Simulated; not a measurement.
```xyz
8

O    -0.9968    1.4996   -0.8965
Si   -0.1609    0.6948    0.2839
C     1.0359   -0.6184   -0.0003
C    -0.1246   -1.0912    0.4990
H    -1.1654    1.0379   -1.7248
H    -0.0824    1.6672    1.3871
H     1.9729   -1.0955   -0.3016
H    -0.4788   -2.0944    0.7532
```

Theory: RKS CAM-B3LYP-D4/def2-SVP.

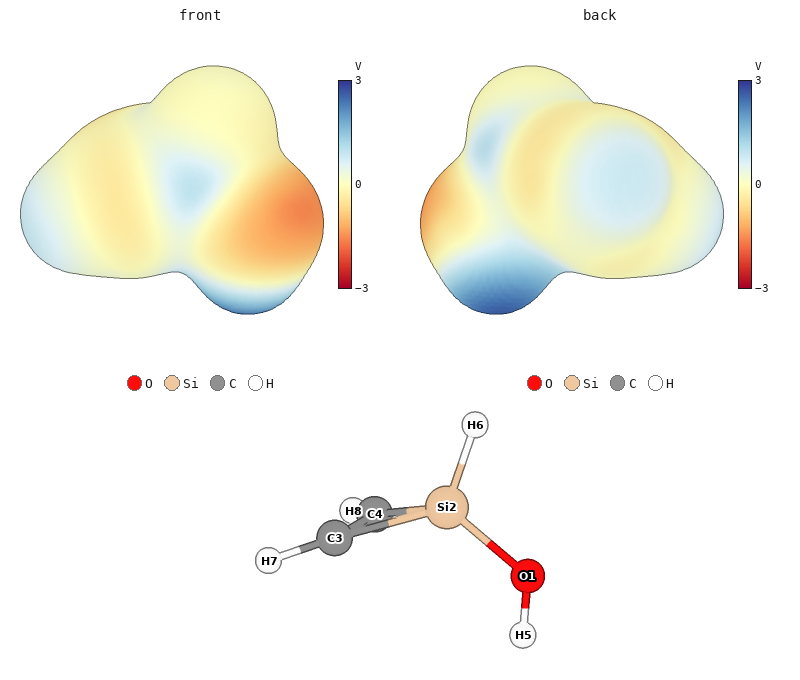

C2H4OSi. The electrostatic potential painted on the density surface at 0.002 e/bohr³, seen from the front and from behind; the colour scale runs from red (negative) to blue (positive). The bare structure is drawn below in the same view.

**Which sites attract a positive test charge, and which a negative one?**

A positive charge is drawn to the negative regions and a negative charge to the positive ones. The most negative region (about −1.5 V, or −35 kcal/mol for a unit charge) lies over O1, the most positive (about +2.5 V, or +58 kcal/mol for a unit charge) over H5. O1 is a likely acceptor of a hydrogen bond.

Timing: the CAM-B3LYP-D4/def2-SVP relaxation behind this (8 atoms in its input) took 11 s of wall time on 2 threads of Intel Xeon Platinum 8488C (Sapphire Rapids), with a peak memory of 0.19 GiB. The host was shared, and the program was a development build.
